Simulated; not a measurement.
**B: a trial structure relaxed**

Aim: relax B from this start, beta-tungsten (A15) type (Pm-3n, No. 223), and see where it ends.

Program: an electronic-structure code. Level of theory: DFT r2SCAN, scalar-relativistic, plane waves, PAW. These are calculated values, not measurements.

## 1. The system as given

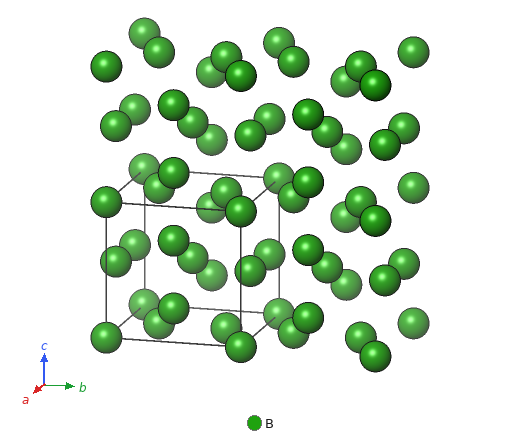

Start, viewed slightly off an axis; boron green. 1×2×2 cells are drawn. Atoms on the faces are drawn again on the opposite ones.

As a file:

```xyz
8
Lattice="3.8398 0.0000 0.0000 0.0000 3.8398 0.0000 0.0000 0.0000 3.8398" Properties=species:S:1:pos:R:3 pbc="T T T"
B     1.9199    1.9199    1.9199
B     0.0000    0.0000    0.0000
B     0.9599    0.0000    1.9199
B     1.9199    0.9599    0.0000
B     1.9199    2.8798    0.0000
B     2.8798    0.0000    1.9199
B     0.0000    1.9199    2.8798
B     0.0000    1.9199    0.9599
```

This is candidate A: beta-tungsten (A15) type (Pm-3n, No. 223).

## 2. Probe: one point at the start (candidate A)

input.yaml reads:

```yaml
crystal:
  lattice:
    - [3.8397621299, 0.0, 0.0]
    - [0.0, 3.8397621299, 0.0]
    - [0.0, 0.0, 3.8397621299]
  atoms:
    - { symbol: B, position: [0.5, 0.5, 0.5] }
    - { symbol: B, position: [0.0, 0.0, 0.0] }
    - { symbol: B, position: [0.25, 0.0, 0.5] }
    - { symbol: B, position: [0.5, 0.25, 0.0] }
    - { symbol: B, position: [0.5, 0.75, 0.0] }
    - { symbol: B, position: [0.75, 0.0, 0.5] }
    - { symbol: B, position: [0.0, 0.5, 0.75] }
    - { symbol: B, position: [0.0, 0.5, 0.25] }
basis:
  ecutwfc: 500
kpoints:
  mp_grid: { grid: [6, 6, 6] }
hamiltonian:
  xc: r2scan
scf:
  occupations: { method: gaussian, width: 0.1 }
  lower_state_search: "off"
output:
  forces: true
  stress: true
  eigenvalues: true
```

The program printed, shortened:

```text
[...]
SCF converged after 6 iterations
Free energy (F): -1238.369843 eV
[...]
E sigma→0 (E₀):  -1238.363606 eV
Entropy (-TS):   -0.012474 eV (-1.559 meV/atom)
Fermi energy:    11.740782 eV
[...]
--- Forces (eV/Å), atoms counted from 1 ---
  atom   1  B      0.00000000    -0.00000000     0.00000000
  atom   2  B      0.00000000     0.00000000     0.00000000
  atom   3  B      0.00000000    -0.00000000     0.00000000
  atom   4  B     -0.00000000    -0.00000000     0.00000000
  atom   5  B      0.00000000     0.00000000     0.00000000
  atom   6  B      0.00000000     0.00000000     0.00000000
  atom   7  B     -0.00000000     0.00000000     0.00000000
  atom   8  B      0.00000000     0.00000000     0.00000000
[...]
--- Stress (GPa, compression-positive) ---
      -27.692966       0.000000       0.000000
        0.000000     -27.692966       0.000000
        0.000000       0.000000     -27.692966
  P = ⅓ Tr σ = -27.6930 GPa (-276.930 kbar)
--- Band table (eV; the first three rows and the last of 20) ---
  k-point 0: bands = ["-6.5600", "2.0032", "2.0032", "2.0032", "2.4492", "2.4702", "2.4702", "9.3300", "9.3300", "9.6287", "9.6287", "9.6287", "11.9058", "11.9058", "11.9058", "13.5936", "13.5936", "13.5936", "14.6500", "16.2136"]
[...]
```

Run time: 2 s. Hardware: 1 thread of an x86-64 CPU, shared host; peak memory 0.59 GiB.

From the probe: pressure -27.7 GPa, largest force 0.00 eV/Å, gap on this mesh none (metal). With stress or forces this large, a rough relaxation on a coarse mesh goes ahead of the careful one.

## 3. Rough relaxation on the coarse mesh (candidate A)

input.yaml: that of step 2 with these lines changed.

```diff
@@ -17,3 +17,3 @@
 kpoints:
-  mp_grid: { grid: [6, 6, 6] }
+  mp_grid: { grid: [4, 4, 4] }
 hamiltonian:
@@ -27 +27,6 @@
   eigenvalues: true
+relax:
+  adjacent_minimum: "off"
+  f_tol: 0.04
+  max_steps: 70
+  cell: { stress_tol: 0.4 }
```

The program printed:

```text
Warning: RAYON_NUM_THREADS=1 ignored (pool sized by the plan → 1); use --threads N
Engine: dft, x86_64-unknown-linux-gnu
Pseudopotentials: kind: paw
Pseudopotential: B, paw, valence charge 3, recommended cutoff 500 eV (meta_gga), B.paw
Functional definition: r2SCAN
  parameter k0 = 0.174
  parameter k1 = 0.065
  parameter a1 = 4.9479
  exchange = r2scan_x(k0 = k0, k1 = k1, a1 = a1)
  correlation = r2scan_c
Crystal: 8 atoms, lattice volume = 56.613 Å³
Basis set: ecut = 500 eV, 1419 PW (Γ), exchange–correlation on 120×120×120 points (64 copies of the dense FFT grid, shifted against one another)
Bands: 20, of which v1, the nominal top of the filled ones, is band 12 counted from 1 (11 counted from 0)
Symmetry: 48 space group operations
Space group: Pm-3n (ITA 223), of the structure as read, at distance tolerance 3.8e-5 Å
k-points: 10 of 64
Non-local potential: B, projectors of the file, l = 0: 2, l = 1: 2, l = 2: 1
PAW form: soft (Blöchl's): semilocal exchange-correlation on the pseudo side does not see the compensation charge
PAW frozen core: B, regenerated for the run's functional (the file was generated under x = pbe(κ = 0.804, μ = 0.2195149727645171), c = pbe(β = 0.06672455060314922))
PAW one-centre angular grid: B, 302 points (default); XC on 160 Gauss nodes
Initial density: superposition of atomic densities (neutral atoms: chi_scale 0, normalization atom), corrected by the library's trained network
Initial wavefunctions: pseudopotential atomic-orbital guess
Functional: x = r2scan, c = r2scan; τ floored in thin density (d = 2e-4 eV/Å³)
SCF iter   1: F=-1238.294185 eV  HF=-1238.215291 eV  |F-HF|=7.89e-2  |Δ(HF+E_count)|=         —  Δρ=7.83e-3  dr2=2.82e-2  dr2_τ=3.55e-1  ethr=1.77e-3  ⟨swp⟩=4.4  Hψ=977  notcnv=0
preconditioner: auto → Resta (q_TF=auto, 2.365 Å⁻¹)  ε∞=5.8  [insulator: Δε(μ)=0.160 eV  Ē_g=11.044 eV  σ=0.100 eV  W_gap=0.73  n_scr=18 (ndim 8)  ℏωp=24.2 eV  f_vac=0.000  D(μ)=2.05/eV (n_scr^D=18)  ε∞_Penn≈5.8]
SCF iter   2: F=-1238.303282 eV  HF=-1238.305059 eV  |F-HF|=1.78e-3  |Δ(HF+E_count)|=   8.98e-2  Δρ=5.71e-3  dr2=1.28e-2  dr2_τ=1.06e-4  ethr=1.17e-4  ⟨swp⟩=2.0  Hψ=493  notcnv=0  defer=27
SCF iter   3: F=-1238.304068 eV  HF=-1238.303999 eV  |F-HF|=6.88e-5  |Δ(HF+E_count)|=   1.06e-3  Δρ=5.50e-4  dr2=1.03e-4  dr2_τ=4.70e-5  ethr=5.35e-5  ⟨swp⟩=2.1  Hψ=286  notcnv=0  defer=27
SCF iter   4: F=-1238.304084 eV  HF=-1238.304081 eV  |F-HF|=3.44e-6  |Δ(HF+E_count)|=   8.20e-5  Δρ=1.17e-4  dr2=4.26e-6  dr2_τ=2.44e-7  ethr=4.27e-7  ⟨swp⟩=2.5  Hψ=338  notcnv=0  defer=27
SCF iter   5: F=-1238.304083 eV  HF=-1238.304083 eV  |F-HF|=6.09e-8  |Δ(HF+E_count)|=   1.76e-6  Δρ=1.50e-5  dr2=6.67e-8  dr2_τ=1.42e-9  ethr=1.78e-8  ⟨swp⟩=2.0  Hψ=286  notcnv=0  defer=27
SCF iter   6: F=-1238.304083 eV  HF=-1238.304083 eV  |F-HF|=1.04e-9  |Δ(HF+E_count)|=   7.00e-8  Δρ=2.48e-6  dr2=1.66e-9  dr2_τ=5.59e-11  ethr=2.78e-10  ⟨swp⟩=6.8  Hψ=949  notcnv=0
SCF 1 converged in 6 iterations: F = -1238.304083 eV  dr2 = 1.66e-9
relax step   1: F+E_penalty+E_count = -1238.30408282 eV  Δ(F+E_penalty+E_count) = +0.000e0 eV  max|allowed force component| = 6.245e-17 eV/Å  Δτ_max = 0.0000 Å  P = -25.652 GPa  Ω = 56.613 Å³  (6 SCF iters, dr2 threshold 1.00e-7 eV, accepted)
Crystal: 8 atoms, lattice volume = 52.124 Å³
Basis set: ecut = 500 eV, 1357 PW (Γ), exchange–correlation on 120×120×120 points (64 copies of the dense FFT grid, shifted against one another)
Initial density: handed on by an earlier stage of this run
Initial wavefunctions: those handed on with the density
iter 1 solved again at ethr=1.71e-5 eV; its pass at ethr=3.10e-3 eV (dr2=4.10e-3 eV) is discarded
SCF iter   1: F=-1238.868117 eV  HF=-1238.871195 eV  |F-HF|=3.08e-3  |Δ(HF+E_count)|=         —  Δρ=3.64e-3  dr2=4.17e-3  dr2_τ=3.59e-2  ethr=1.71e-5  ⟨swp⟩=1.5  Hψ=1332  notcnv=0
preconditioner: auto → Kerker (q_TF=auto, 2.397 Å⁻¹)  [metal: Δε(μ)=0.045 eV  Ē_g=11.774 eV  σ=0.100 eV  W_gap=0.25  n_scr=18 (ndim 8)  ℏωp=25.2 eV  f_vac=0.000  D(μ)=4.16/eV (n_scr^D=56)]
SCF iter   2: F=-1238.869364 eV  HF=-1238.869603 eV  |F-HF|=2.38e-4  |Δ(HF+E_count)|=   1.59e-3  Δρ=1.88e-3  dr2=1.10e-3  dr2_τ=3.78e-5  ethr=1.71e-5  ⟨swp⟩=2.0  Hψ=359  notcnv=0
SCF iter   3: F=-1238.869419 eV  HF=-1238.869419 eV  |F-HF|=1.38e-8  |Δ(HF+E_count)|=   1.83e-4  Δρ=4.46e-4  dr2=7.14e-5  dr2_τ=4.13e-6  ethr=4.60e-6  ⟨swp⟩=1.0  Hψ=240  notcnv=0
SCF iter   4: F=-1238.869424 eV  HF=-1238.869423 eV  |F-HF|=9.83e-7  |Δ(HF+E_count)|=   3.74e-6  Δρ=1.76e-4  dr2=1.15e-5  dr2_τ=6.79e-8  ethr=2.97e-7  ⟨swp⟩=1.0  Hψ=200  notcnv=0
SCF iter   5: F=-1238.869425 eV  HF=-1238.869425 eV  |F-HF|=1.36e-8  |Δ(HF+E_count)|=   1.58e-6  Δρ=2.63e-5  dr2=2.33e-7  dr2_τ=5.87e-9  ethr=3.33e-9  ⟨swp⟩=4.1  Hψ=911  notcnv=0
SCF 2 converged in 5 iterations: F = -1238.869425 eV  dr2 = 2.33e-7
relax step   2: F+E_penalty+E_count = -1238.86942456 eV  Δ(F+E_penalty+E_count) = -5.653e-1 eV  max|allowed force component| = 1.642e-16 eV/Å  Δτ_max = 0.0000 Å  P = -13.840 GPa  Ω = 52.124 Å³  energy of the carried Pulay correction = +6.658e-4 eV  (5 SCF iters, dr2 threshold 8.00e-7 eV, accepted)
Crystal: 8 atoms, lattice volume = 47.701 Å³
Basis set: ecut = 500 eV, 1213 PW (Γ), exchange–correlation on 120×120×120 points (64 copies of the dense FFT grid, shifted against one another)
iter 1 solved again at ethr=3.44e-5 eV; its pass at ethr=3.10e-3 eV (dr2=8.27e-3 eV) is discarded
SCF iter   1: F=-1239.005187 eV  HF=-1239.014826 eV  |F-HF|=9.64e-3  |Δ(HF+E_count)|=         —  Δρ=5.34e-3  dr2=8.41e-3  dr2_τ=4.91e-2  ethr=3.44e-5  ⟨swp⟩=1.1  Hψ=1364  notcnv=0
preconditioner: auto → none  [insulator: Δε(μ)=0.279 eV  Ē_g=12.653 eV  σ=0.100 eV  W_gap=0.57  n_scr=6 (ndim 8)  ℏωp=26.3 eV  f_vac=0.000  D(μ)=4.97/eV (n_scr^D=80)  ε∞_Penn≈5.3]
SCF iter   2: F=-1239.007036 eV  HF=-1239.007402 eV  |F-HF|=3.66e-4  |Δ(HF+E_count)|=   7.42e-3  Δρ=2.01e-3  dr2=1.06e-3  dr2_τ=4.64e-5  ethr=3.44e-5  ⟨swp⟩=2.0  Hψ=359  notcnv=0
SCF iter   3: F=-1239.007081 eV  HF=-1239.007088 eV  |F-HF|=7.09e-6  |Δ(HF+E_count)|=   3.13e-4  Δρ=3.14e-4  dr2=2.75e-5  dr2_τ=6.61e-6  ethr=4.41e-6  ⟨swp⟩=1.0  Hψ=240  notcnv=0
SCF iter   4: F=-1239.007089 eV  HF=-1239.007089 eV  |F-HF|=2.13e-7  |Δ(HF+E_count)|=   3.76e-7  Δρ=9.20e-5  dr2=2.15e-6  dr2_τ=1.38e-7  ethr=1.15e-7  ⟨swp⟩=2.2  Hψ=310  notcnv=0
SCF iter   5: F=-1239.007089 eV  HF=-1239.007089 eV  |F-HF|=7.93e-8  |Δ(HF+E_count)|=   4.04e-7  Δρ=3.91e-5  dr2=3.75e-7  dr2_τ=1.81e-8  ethr=3.33e-9  ⟨swp⟩=6.1  Hψ=908  notcnv=0
SCF 3 converged in 5 iterations: F = -1239.007089 eV  dr2 = 3.75e-7
relax step   3: F+E_penalty+E_count = -1239.00708908 eV  Δ(F+E_penalty+E_count) = -1.377e-1 eV  max|allowed force component| = 1.694e-16 eV/Å  Δτ_max = 0.0000 Å  P = +5.479 GPa  Ω = 47.701 Å³  energy of the carried Pulay correction = +1.378e-3 eV  (5 SCF iters, dr2 threshold 8.00e-7 eV, accepted)
Crystal: 8 atoms, lattice volume = 48.747 Å³
Basis set: ecut = 500 eV, 1237 PW (Γ), exchange–correlation on 120×120×120 points (64 copies of the dense FFT grid, shifted against one another)
iter 1 solved again at ethr=1.84e-6 eV; its pass at ethr=3.10e-3 eV (dr2=4.41e-4 eV) is discarded
SCF iter   1: F=-1239.024379 eV  HF=-1239.023029 eV  |F-HF|=1.35e-3  |Δ(HF+E_count)|=         —  Δρ=1.24e-3  dr2=4.76e-4  dr2_τ=3.26e-3  ethr=1.84e-6  ⟨swp⟩=2.0  Hψ=1229  notcnv=0
preconditioner: auto → none  [insulator: Δε(μ)=0.290 eV  Ē_g=12.458 eV  σ=0.100 eV  W_gap=0.59  n_scr=6 (ndim 8)  ℏωp=26.1 eV  f_vac=0.000  D(μ)=5.26/eV (n_scr^D=80)  ε∞_Penn≈5.4]
SCF iter   2: F=-1239.024492 eV  HF=-1239.024513 eV  |F-HF|=2.12e-5  |Δ(HF+E_count)|=   1.48e-3  Δρ=5.32e-4  dr2=7.80e-5  dr2_τ=3.49e-6  ethr=1.84e-6  ⟨swp⟩=2.0  Hψ=317  notcnv=0
SCF iter   3: F=-1239.024495 eV  HF=-1239.024496 eV  |F-HF|=1.34e-6  |Δ(HF+E_count)|=   1.68e-5  Δρ=8.62e-5  dr2=3.09e-6  dr2_τ=5.23e-7  ethr=3.25e-7  ⟨swp⟩=1.7  Hψ=272  notcnv=0
SCF iter   4: F=-1239.024496 eV  HF=-1239.024496 eV  |F-HF|=2.53e-8  |Δ(HF+E_count)|=   4.33e-7  Δρ=2.81e-5  dr2=1.97e-7  dr2_τ=1.61e-8  ethr=3.33e-9  ⟨swp⟩=6.1  Hψ=923  notcnv=0
SCF 4 converged in 4 iterations: F = -1239.024496 eV  dr2 = 1.97e-7
relax step   4: F+E_penalty+E_count = -1239.02449605 eV  Δ(F+E_penalty+E_count) = -1.741e-2 eV  max|allowed force component| = 2.180e-16 eV/Å  Δτ_max = 0.0000 Å  P = +0.017 GPa  Ω = 48.747 Å³  energy of the carried Pulay correction = +1.204e-3 eV  (4 SCF iters, dr2 threshold 8.00e-7 eV, accepted)
Basis set: ecut = 500 eV, 1237 PW (Γ), exchange–correlation on 108×108×108 points (64 copies of the dense FFT grid, shifted against one another)
Initial wavefunctions: pseudopotential atomic-orbital guess (no wavefunctions were taken with the density)
iter 1 solved again at ethr=6.88e-9 eV; its pass at ethr=3.10e-3 eV (dr2=1.65e-6 eV) is discarded
SCF iter   1: F=-1239.023659 eV  HF=-1239.023656 eV  |F-HF|=2.95e-6  |Δ(HF+E_count)|=         —  Δρ=8.36e-5  dr2=4.15e-7  dr2_τ=7.50e-7  ethr=6.88e-9  ⟨swp⟩=3.4  Hψ=1560  notcnv=0
preconditioner: auto → none  [insulator: Δε(μ)=0.289 eV  Ē_g=12.458 eV  σ=0.100 eV  W_gap=0.59  n_scr=6 (ndim 8)  ℏωp=26.1 eV  f_vac=0.000  D(μ)=5.26/eV (n_scr^D=80)  ε∞_Penn≈5.4]
SCF iter   2: F=-1239.023659 eV  HF=-1239.023658 eV  |F-HF|=8.42e-7  |Δ(HF+E_count)|=   2.23e-6  Δρ=4.28e-5  dr2=9.94e-8  dr2_τ=1.13e-7  ethr=1.73e-9  ⟨swp⟩=2.7  Hψ=333  notcnv=0
SCF iter   3: F=-1239.023659 eV  HF=-1239.023659 eV  |F-HF|=1.56e-9  |Δ(HF+E_count)|=   8.78e-7  Δρ=6.33e-6  dr2=1.46e-8  dr2_τ=1.82e-9  ethr=4.14e-10  ⟨swp⟩=2.0  Hψ=322  notcnv=0
SCF iter   4: F=-1239.023659 eV  HF=-1239.023659 eV  |F-HF|=3.72e-10  |Δ(HF+E_count)|=   6.70e-9  Δρ=1.32e-6  dr2=2.37e-10  dr2_τ=1.42e-11  ethr=2.13e-11  ⟨swp⟩=5.1  Hψ=725  notcnv=0
SCF 5 converged in 4 iterations: F = -1239.023659 eV  dr2 = 2.37e-10
relax step   5: F+E_penalty+E_count = -1239.02365916 eV  Δ(F+E_penalty+E_count) = +8.369e-4 eV  max|allowed force component| = 1.850e-16 eV/Å  Δτ_max = 0.0000 Å  P = +0.004 GPa  Ω = 48.747 Å³  stress off target by 4.07e-3 GPa  SCF on the basis re-selected at this cell (its energy is not comparable with the rows above)  (4 SCF iters)
basis re-selected at this cell: Δ(F+E_penalty+E_count) = +8.369e-4 eV, ΔP = -0.013 GPa vs the last step (what re-selecting the basis moved, of the pressure what is left beyond the Pulay correction that the steps carried, after the strain that the cell walked since its last selection, with what the two solves' SCF thresholds leave and, on support functions, any second-order correction that the steps lacked; it is no measure of the basis error at this ecutwfc). The dense FFT grid was sized anew with the basis: this SCF ran on 27×27×27 points, the steps before it on 30×30×30, so part of this shift can come from that change (see relax.cell in the input reference). This SCF's stress stands 4.07e-3 GPa from its target on what of the cell is left free (relax.cell.stress_tol is 4.00e-1 GPa) and its largest allowed force component is 1.85e-16 eV/Å (relax.f_tol is 4.00e-2 eV/Å): within both
SCF converged after 4 iterations
Free energy (F): -1239.023659 eV
Harris-Foulkes:  -1239.023659 eV  (|F-HF|=3.72e-10)
Internal energy: -1238.997374 eV  (E = F + TS)
E sigma→0 (E₀):  -1239.010516 eV
Entropy (-TS):   -0.026285 eV (-3.286 meV/atom)
Fermi energy:    14.169626 eV
--- Per-component energies (eV) ---
  E_band       = 134.700110
  E_kinetic    = 379.496218
  E_local      = -5.455361  (includes V_loc(G=0)·N_el)
  E_nonlocal   = 91.095738
  E_hartree    = 2.779321
  E_xc         = -250.655530
  E_vxc        = -332.765112  (∫ρ·V_xc dr)
  E_paw        = -638.234055  (= ΣΔE_a)
  E_vpaw       = -20.446375  (= ΣTr[D̂ρ^β])
  E_aug_tail   = -0.000008  (compensation charges beyond the density's cutoff)
  E_vtau       = 17.216415  (kinetic-family band-sum trace: ∫τ·v_τ [+ j·A + Jᵃ·Aᵃ] dr)
  E_ewald      = -817.876161
  E_core_change = -0.147536  (= ΣΔE_core)
  E_smearing   = -0.026285  (= −TS)
  E_closure    = -0.000000  (closes the sum)
  Σ components = -1239.023659   (vs F -1239.023659, Δ=0.00e0)
--- Forces (eV/Å), atoms counted from 1 ---
  atom   1  B      0.00000000     0.00000000    -0.00000000
  atom   2  B      0.00000000    -0.00000000     0.00000000
  atom   3  B      0.00000000    -0.00000000    -0.00000000
  atom   4  B     -0.00000000    -0.00000000    -0.00000000
  atom   5  B      0.00000000     0.00000000     0.00000000
  atom   6  B      0.00000000     0.00000000     0.00000000
  atom   7  B      0.00000000    -0.00000000     0.00000000
  atom   8  B     -0.00000000     0.00000000     0.00000000
  max |Σ_I F_I| component: 1.20e-16 eV/Å
--- Stress (GPa, compression-positive) ---
        0.004070      -0.000000      -0.000000
       -0.000000       0.004070       0.000000
       -0.000000       0.000000       0.004070
  P = ⅓ Tr σ = 0.0041 GPa (0.041 kbar)
--- Band table (eV; the first three rows and the last of 10) ---
  k-point 0: bands = ["-6.0694", "2.9737", "2.9737", "2.9737", "3.8295", "3.8295", "3.9063", "11.4532", "11.4532", "11.4532", "11.6929", "11.6929", "13.8680", "13.8680", "13.8680", "16.3986", "16.3986", "16.3986", "18.3761", "19.5073"]
  k-point 1: bands = ["-5.4654", "-0.6771", "3.5777", "3.5777", "4.2176", "4.2348", "7.5558", "8.7857", "8.7857", "8.9259", "10.9014", "13.8523", "14.5242", "14.6996", "14.6996", "18.1420", "18.8039", "18.8039", "19.2430", "19.4109"]
  k-point 2: bands = ["-3.6586", "-3.6586", "4.7816", "4.7816", "4.8030", "4.8030", "6.4579", "6.4579", "7.5275", "7.5275", "14.1849", "14.1849", "15.2859", "15.2859", "16.4303", "16.4303", "17.9819", "17.9819", "18.0925", "18.0925"]
  k-point 9: bands = ["1.0879", "1.0879", "1.0879", "1.0879", "1.0879", "1.0879", "1.2112", "1.2112", "19.0436", "19.0436", "19.0436", "19.0436", "19.0436", "19.0436", "19.3399", "19.3399", "19.3399", "19.3399", "20.3827", "20.3827"]
--- Relaxed structure (4 steps of the walk, 4 accepted, 1 SCFs on fresh bases) ---
  F+E_penalty+E_count = -1239.02365916 eV   max|allowed force component| = 1.850e-16 eV/Å   (the final SCF, on the basis selected at the relaxed cell)
  cell:  # Å, volume = 48.7470 Å³
    - [3.6529980978429735, 6.2592723192585165e-34, 2.6321042573292222e-33]
    - [1.1395085504291144e-33, 3.652998097842974, -1.2839532962581572e-34]
    - [2.118522938825959e-33, 3.851859888774472e-34, 3.6529980978429735]
  atoms:
    - { symbol: B, position: [0.5, 0.5, 0.5] }
    - { symbol: B, position: [1.9200930471569074e-34, 7.314640179645359e-36, 1.0449485970921957e-36] }
    - { symbol: B, position: [0.25, 1.1598929427723354e-34, 0.5] }
    - { symbol: B, position: [0.5, 0.25, -6.165196722843946e-35] }
    - { symbol: B, position: [0.5, 0.7499999999999999, 2.1943920538936124e-35] }
    - { symbol: B, position: [0.75, -3.030350931567364e-35, 0.5] }
    - { symbol: B, position: [-1.841721902374992e-34, 0.5, 0.75] }
    - { symbol: B, position: [-2.2388023692700267e-34, 0.5, 0.25] }
```

It took 6.3 s on 1 thread of an x86-64 CPU, shared host; peak memory 0.58 GiB.

The steps of the relaxation:

```
step  E - E(step 1) (eV/cell)  largest force component (eV/Å)  pressure (GPa)  volume (Å³)
   1                   0.0000                          0.0000          -25.65        56.61
   2                  -0.5653                          0.0000          -13.84        52.12
   3                  -0.7030                          0.0000            5.48        47.70
   4                  -0.7204                          0.0000            0.02        48.75
   5                  -0.7196                          0.0000            0.00        48.75
```

Step 1 is the start. Step 5 repeats the geometry before it on a plane-wave basis chosen anew for that cell, so its energy need not be comparable with the rows above.

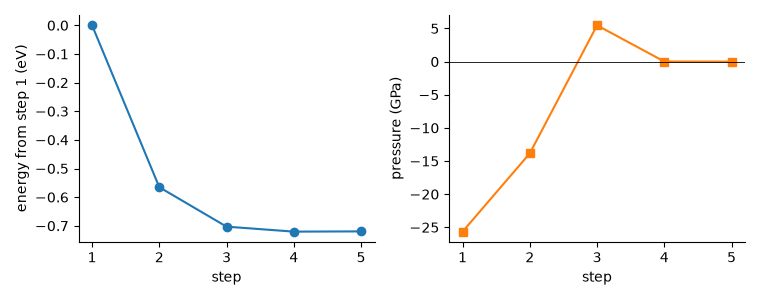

Energy and pressure along the relaxation.

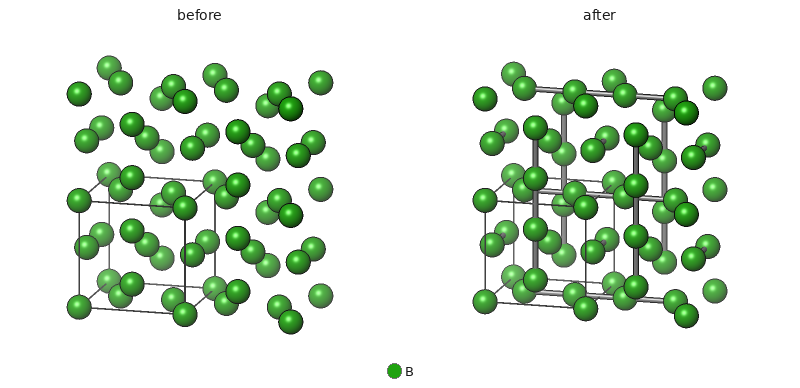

Before and after, at one scale.

|  | before | after | change |
| --- | --- | --- | --- |
| a (Å) | 3.840 | 3.653 | -4.9 % |
| b (Å) | 3.840 | 3.653 | -4.9 % |
| c (Å) | 3.840 | 3.653 | -4.9 % |
| volume (Å³/atom) | 7.08 | 6.09 | -13.9 % |
| shortest distance (Å) | 1.920 | 1.826 | -4.9 % |
| space group (0.01 Å) | Pm-3n | Pm-3n | same |

Forces and stress were held to the start's 48 operations: a distortion of lower symmetry was not tested.

[end of part 1 of 2]
